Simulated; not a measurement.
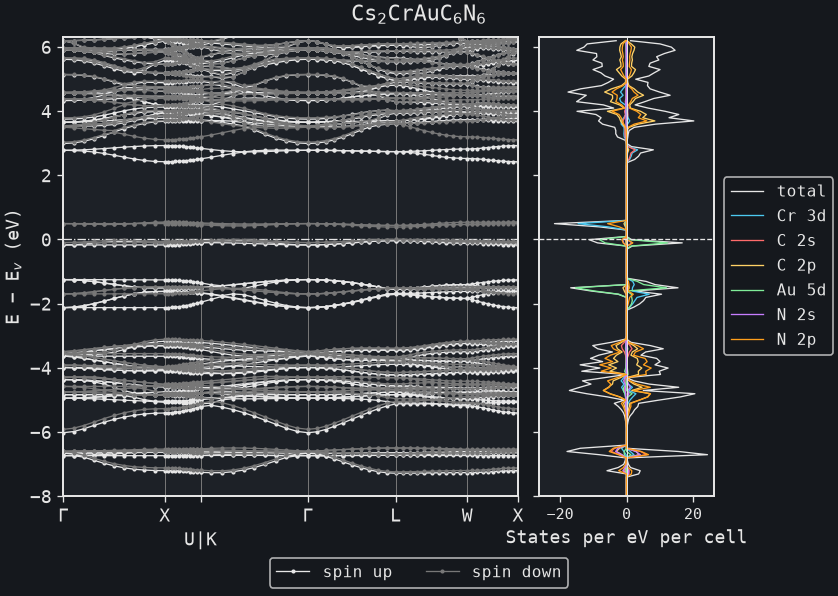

Band structure and density of states. Energies are counted from the top of the valence band. The partial curves are projected on Löwdin-orthogonalised atomic shells; they sum to less than the total at higher energies, where shells without a projector contribute. Spin-down states are drawn negative.

**What lattice type does the k path imply?**

A face-centred cubic lattice: the path Γ–X–U|K–Γ–L–W–X runs through the special points of its Brillouin zone.

System: Cs₂CrAuC₆N₆, space group Fm-3m, 16 atoms in the cell.

Level of theory: DFT PBE, scalar-relativistic, plane waves, PAW, spin-polarised, 6×6×6 k mesh.

**What does the band structure say about the gap?**

The bands leave a gap. The gap along this path is 0.39 eV and direct: both edges lie at L. The top filled level has spin down and the bottom empty one spin down.

**Where is the centre of the Cr 3d band?**

Over the range shown, the centre of the Cr 3d weight lies 0.4 eV below the valence-band top, and about 45 % of the shell is filled. The centres of the two spins are 2.3 eV apart (the exchange splitting).

The structure is an invented one, so it need not be a known or stable phase. Spin-orbit coupling is left out, which matters for Au.

The run behind this (16 atoms in its input, 2 SCF iterations) took 7.4 min of wall time on one thread of Arm Neoverse V1, with a peak memory of 2 GiB. Command: `dft run input.yaml --threads 1 --pin off --max-ram 2560MiB --backend cpu --events-out ev --progress --plain --runs-dir out`. The host was shared with other jobs. The program was a development build.
